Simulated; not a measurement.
# UCCSDTQ/STO-3G run of CH2NO (SMILES C=N[O])

Aim: the electronic atomisation energy of CH2NO at UCCSDTQ/STO-3G, from 5 runs. 

The results are computed with an electronic-structure code.

58 further runs of the same task are left out: 58 set aside as unsound or not needed.

### Step 1. Starting point

The species is CH2NO (5 atoms), meant as a doublet with charge 0. As SMILES, `C=N[O]`. The coordinates come from a GFN2-xTB relaxation.

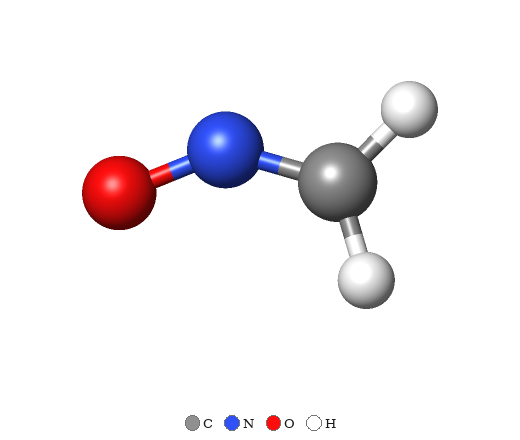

Viewed from a chosen angle; carbon grey, nitrogen blue, oxygen red, hydrogen white.

### Step 2. The energy at UCCSDTQ/STO-3G

molecule.yaml

```yaml
crystal:
  periodic: [false, false, false]
  atoms:
    - {symbol: C, position_ang: [-0.360350, 0.293030, -0.157290]}
    - {symbol: N, position_ang: [0.651970, -0.149800, 0.425370]}
    - {symbol: O, position_ang: [1.319840, -1.154690, 0.548480]}
    - {symbol: H, position_ang: [-0.973290, -0.307680, -0.826120]}
    - {symbol: H, position_ang: [-0.638170, 1.319140, 0.009570]}
basis:
  gaussian:
    orbitals: STO-3G
magnetization:
  spin_polarized: true
  initial_magnetization: 1
correlation:
  method: ccsdtq
  frozen_orbitals: {C: 1, H: 0, "N": 1, O: 1}
accuracy: high
scf:
  omitted_lower_state_checks: [cluster_reference, increment]
```

On the command line:

```sh
dft run molecule.yaml --threads 1 --pin off --max-ram 2610MiB --events-out events.jsonl --progress --plain --runs-dir runs
```

Output:

```text
Warning: RAYON_NUM_THREADS=1 ignored (pool sized by the plan → 1); use --threads N
Functional definition: HF
  name "HF"
  exchange = exact_x
  correlation = 0
these checks for a lower state are left out or cut short: cluster_reference, increment
296 factors; integrals over basis functions are off by at most 2.3e-8 eV
mean field evaluation 1: about -4515.4532 eV, gradient 1.7e1 eV
mean field evaluation 2: about -4515.5733 eV, gradient 1.7e1 eV
mean field evaluation 4: about -4517.6736 eV, gradient 2.6e0 eV
mean field evaluation 8: about -4518.0155 eV, gradient 5.6e-1 eV
mean field evaluation 16: about -4518.0895 eV, gradient 4.1e-5 eV
mean field evaluation 32: about -4518.0401 eV, gradient 6.1e-1 eV
mean field -4518.08951337 eV, -166.0367271454 hartree, gradient 1.7e-8 eV, S^2 1.006886; 2 other end points of the search recorded, 0 dependent functions left out
3 core orbitals not correlated: weight in the atoms' cores, before any rotation towards them, 1.000 or more for the frozen orbitals, at most 0.000 for the correlated occupied ones
reference -4518.08951337 eV, -166.0367271454 hartree; 9, 8 occupied and 5, 6 virtual orbitals, 296 factors
second order -3.50045635 eV of doubles, -0.00000000 eV of singles
cycle   1  -4.08119988 eV  change   -5.8e-1 eV  update   1.1e-1
cycle   2  -4.58921367 eV  change   -5.1e-1 eV  update   6.6e-2
cycle   3  -5.00814368 eV  change   -4.2e-1 eV  update   5.1e-2
cycle   4  -5.04634444 eV  change   -3.8e-2 eV  update   2.3e-2
cycle   5  -5.07884228 eV  change   -3.2e-2 eV  update   1.4e-2
cycle   6  -5.11590319 eV  change   -3.7e-2 eV  update   8.2e-3
cycle   7  -5.11882745 eV  change   -2.9e-3 eV  update   5.0e-3
cycle   8  -5.11841526 eV  change    4.1e-4 eV  update   2.6e-3
cycle   9  -5.12427353 eV  change   -5.9e-3 eV  update   1.7e-3
cycle  10  -5.12536696 eV  change   -1.1e-3 eV  update   1.2e-3
cycle  11  -5.12572677 eV  change   -3.6e-4 eV  update   7.4e-4
cycle  12  -5.12539848 eV  change    3.3e-4 eV  update   5.0e-4
cycle  13  -5.12487832 eV  change    5.2e-4 eV  update   3.3e-4
cycle  14  -5.12493272 eV  change   -5.4e-5 eV  update   2.0e-4
cycle  15  -5.12514413 eV  change   -2.1e-4 eV  update   1.0e-4
cycle  16  -5.12523357 eV  change   -8.9e-5 eV  update   4.4e-5
cycle  17  -5.12526939 eV  change   -3.6e-5 eV  update   1.9e-5
cycle  18  -5.12527783 eV  change   -8.4e-6 eV  update   1.4e-5
cycle  19  -5.12527100 eV  change    6.8e-6 eV  update   1.0e-5
cycle  20  -5.12527054 eV  change    4.5e-7 eV  update   4.4e-6
cycle  21  -5.12527338 eV  change   -2.8e-6 eV  update   2.5e-6
cycle  22  -5.12527641 eV  change   -3.0e-6 eV  update   2.0e-6
cycle  23  -5.12527923 eV  change   -2.8e-6 eV  update   1.1e-6
cycle  24  -5.12528072 eV  change   -1.5e-6 eV  update   8.4e-7
cycle  25  -5.12528129 eV  change   -5.7e-7 eV  update   6.5e-7
cycle  26  -5.12528138 eV  change   -9.2e-8 eV  update   4.8e-7
cycle  27  -5.12528145 eV  change   -6.9e-8 eV  update   2.8e-7
cycle  28  -5.12528144 eV  change    1.7e-8 eV  update   2.2e-7
cycle  29  -5.12528154 eV  change   -1.0e-7 eV  update   1.8e-7
cycle  30  -5.12528168 eV  change   -1.4e-7 eV  update   1.1e-7
cycle  31  -5.12528164 eV  change    4.9e-8 eV  update   5.5e-8
cycle  32  -5.12528157 eV  change    7.0e-8 eV  update   3.8e-8
cycle  33  -5.12528152 eV  change    4.6e-8 eV  update   2.6e-8
cycle  34  -5.12528148 eV  change    4.2e-8 eV  update   2.0e-8
cycle  35  -5.12528145 eV  change    2.6e-8 eV  update   1.0e-8
cycle  36  -5.12528144 eV  change    8.9e-9 eV  update   5.9e-9
cycle  37  -5.12528144 eV  change    3.9e-9 eV  update   3.4e-9
cycle  38  -5.12528144 eV  change   1.9e-10 eV  update   1.9e-9
Total energy: -4523.21479481 eV, -166.2250777642 hartree
Checks for a lower state left out: cluster_reference, increment
```

Run time: 75 s. Hardware: 1 thread of Arm Neoverse V2, shared host; peak memory 0.55 GiB.

### Step 3. The C atom, same level

in.yaml

```yaml
crystal:
  periodic: [false, false, false]
  atoms:
    - {symbol: C, position_ang: [0.000000, 0.000000, 0.000000]}
basis:
  gaussian: {orbitals: STO-3G}
magnetization: {spin_polarized: true, initial_magnetization: 2}
correlation: {method: ccsdtq, frozen_orbitals: {C: 1}}
accuracy: high
scf: {omitted_lower_state_checks: [cluster_reference, increment]}
```

Run the same way, it converges to -37.21862 Eh (log not shown).

### Step 4. The H atom: the energy at UHF/STO-3G

job.yaml

```yaml
basis:
  gaussian:
    orbitals: STO-3G
crystal:
  periodic: [false, false, false]
  atoms:
    - {symbol: H, position_ang: [0.000000, 0.000000, 0.000000]}
magnetization:
  spin_polarized: true
  initial_magnetization: 1
hamiltonian:
  xc: hf
accuracy: high
```

Run the same way, it converges to -0.46658 Eh (log not shown).

### Step 5. The N atom

run.yaml

```yaml
crystal:
  periodic: [false, false, false]
  atoms:
    - {symbol: N, position_ang: [0.000000, 0.000000, 0.000000]}
basis:
  gaussian:
    orbitals: STO-3G
correlation:
  method: ccsdtq
  frozen_orbitals: {"N": 1}
magnetization:
  spin_polarized: true
  initial_magnetization: 3
scf:
  omitted_lower_state_checks: [cluster_reference, increment]
accuracy: high
```

Run the same way, it converges to -53.71901 Eh (log not shown).

### Step 6. The O atom at the same level

molecule.yaml

```yaml
crystal:
  periodic: [false, false, false]
  atoms:
    - {symbol: O, position_ang: [0.000000, 0.000000, 0.000000]}
basis:
  gaussian: {orbitals: STO-3G}
magnetization: {spin_polarized: true, initial_magnetization: 2}
correlation: {method: ccsdtq, frozen_orbitals: {O: 1}}
accuracy: high
scf: {omitted_lower_state_checks: [cluster_reference, increment]}
```

Run the same way, it converges to -73.80415 Eh (log not shown).

### Step 7. What came out

At UCCSDTQ/STO-3G, 3 core orbitals frozen:

```
                                             quantity          value
                               molecule: total energy  -166.22508 Eh
molecule: correlation energy (3 core orbitals frozen)     -188.4 mEh
          molecule: ⟨S²⟩ of the reference determinant          1.007
                              molecule: T1 diagnostic          0.054
                                 C atom: total energy   -37.21862 Eh
   C atom: correlation energy (1 core orbital frozen)      -20.2 mEh
            C atom: ⟨S²⟩ of the reference determinant          2.000
                                C atom: T1 diagnostic          0.000
                                 H atom: total energy    -0.46658 Eh
                                         H atom: ⟨S²⟩          0.750
                                 N atom: total energy   -53.71901 Eh
   N atom: correlation energy (1 core orbital frozen)        0.0 mEh
            N atom: ⟨S²⟩ of the reference determinant          3.750
                                N atom: T1 diagnostic          0.000
                                 O atom: total energy   -73.80415 Eh
   O atom: correlation energy (1 core orbital frozen)        0.0 mEh
            O atom: ⟨S²⟩ of the reference determinant          2.000
                                O atom: T1 diagnostic          0.000
                        electronic atomisation energy      14.970 eV
```

Taking the molecule apart into free atoms costs 14.97 eV (345 kcal/mol), before zero-point energy and without spin-orbit coupling. In a minimal basis such a difference can be off by several eV, whatever the method. ⟨S²⟩ (molecule) is 1.01 where a pure doublet has 0.75: the reference is spin-contaminated.
